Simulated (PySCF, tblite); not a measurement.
**C₆H₁₅B₂FO: geometry, infrared bands and NMR shifts**

What infrared bands and NMR shifts should C₆H₁₅B₂FO (`COB(CB(C)F)C(C)C`) show?

The runs use tblite 0.8.0 and PySCF 2.14.0, with density-fitted response routines of our own; the level of theory stands in each step. All values are computed, except where a source is named. Atoms are numbered from 0 throughout.

### 1 The starting structure

25 atoms, charge 0, multiplicity 1; geometry from: force field or distance geometry start.

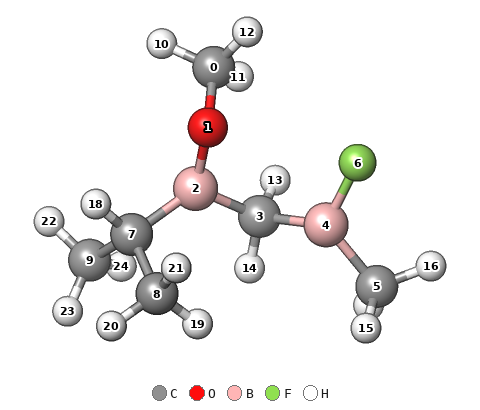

As it starts; carbon grey, oxygen red, boron pink, fluorine green, hydrogen white, atoms numbered; sticks join atoms by distance.

### 2 Optimising the geometry with GFN2-xTB

The job: settings as JSON, then the geometry in Å.

```
{"job": {"kind": "relax", "xc": "GFN2-xTB", "basis": "xTB"}, "charge": 0, "multiplicity": 1}
C     -0.669800     2.873700    -0.037400
O     -0.630900     1.719300     0.738000
B     -0.554800     0.499900    -0.080500
C      0.836800     0.196700    -0.739400
B      2.039400     0.301900     0.315800
C      3.266000    -0.685600     0.070600
F      2.352100     1.609900     0.881300
C     -1.637400    -0.609000     0.273200
C     -1.021800    -1.624800     1.232900
C     -2.226900    -1.275200    -0.948200
H     -1.725100     3.128200    -0.329700
H     -0.073600     2.776700    -0.956300
H     -0.222800     3.685000     0.598400
H      1.077500     0.931100    -1.534500
H      0.881000    -0.831600    -1.147500
H      3.143300    -1.508300     0.827500
H      4.206400    -0.093900     0.262400
H      3.279400    -1.089200    -0.972900
H     -2.492900    -0.155200     0.846400
H     -0.091800    -2.057000     0.815900
H     -1.789700    -2.410200     1.428500
H     -0.841900    -1.050100     2.175700
H     -3.120000    -0.694200    -1.239400
H     -2.481200    -2.325300    -0.658800
H     -1.512300    -1.288600    -1.812800
```

Command:

```console
$ OMP_NUM_THREADS=1 python probes_run.py task.json out
```

The driver reads the jobs from task.json and runs them one after another.

**Question.** This job is followed by: GFN2-xTB harmonic vibrations, gas phase; GIAO PBE0/pcSseg-1 NMR shielding, non-relativistic, gas phase. What will the session give for the following? strongest single infrared mode (GFN2-xTB); zero-point energy (GFN2-xTB); ¹³C shifts against TMS (PBE0/pcSseg-1, means over atoms taken as alike); ¹H shifts against TMS (PBE0/pcSseg-1, means over atoms taken as alike); ¹⁷O shifts against H2O (PBE0/pcSseg-1); ¹¹B shifts against BF3·OEt2 (PBE0/pcSseg-1); ¹⁹F shifts against CFCl3 (PBE0/pcSseg-1).

The runs gave:

| quantity | value |
| --- | --- |
| strongest single infrared mode (GFN2-xTB) | 1340 cm⁻¹, 297 km/mol |
| zero-point energy (GFN2-xTB) | 130.8 kcal/mol |
| ¹³C shifts against TMS (PBE0/pcSseg-1, means over atoms taken as alike) | 56.9, 27.9, 21.3, 20.8, 8.6 ppm |
| ¹H shifts against TMS (PBE0/pcSseg-1, means over atoms taken as alike) | 4.12, 1.34, 1.07, 0.92, 0.57 ppm |
| ¹⁷O shifts against H2O (PBE0/pcSseg-1) | 175.0 ppm |
| ¹¹B shifts against BF3·OEt2 (PBE0/pcSseg-1) | 58.5, 48.8 ppm |
| ¹⁹F shifts against CFCl3 (PBE0/pcSseg-1) | -9.3 ppm |

In words: The optimisation took 182 steps and gained 1.883 eV; among the close pairs (by a distance rule), O1–B2 changed most, from 1.471 to 1.330 Å. All 69 modes are real, so the xTB geometry is a minimum. The strongest single mode, at 1340 cm⁻¹, has its largest shares on B2, O1 and H18 (the list is cut at 3 atoms). Unscaled tight-binding wavenumbers are off by several per cent, some by more. Its intensities can rank the bands wrongly. H10, H11, H12 (mean) (hydrogen on a methyl carbon bonded to O) lies farthest downfield among hydrogen, at 4.12 ppm; its carbon carries O, which withdraws density. At PBE0/pcSseg-1: Shielding is most anisotropic at F6 (span 426 ppm, paramagnetic term -288 ppm).

Wall time with 25 atoms in the input: PBE0/pcSseg-1 NMR shielding in PySCF, 74 s, on one thread of Intel Xeon. Time covers all that its run computed. The hosts were shared with other jobs, which can slow a run.
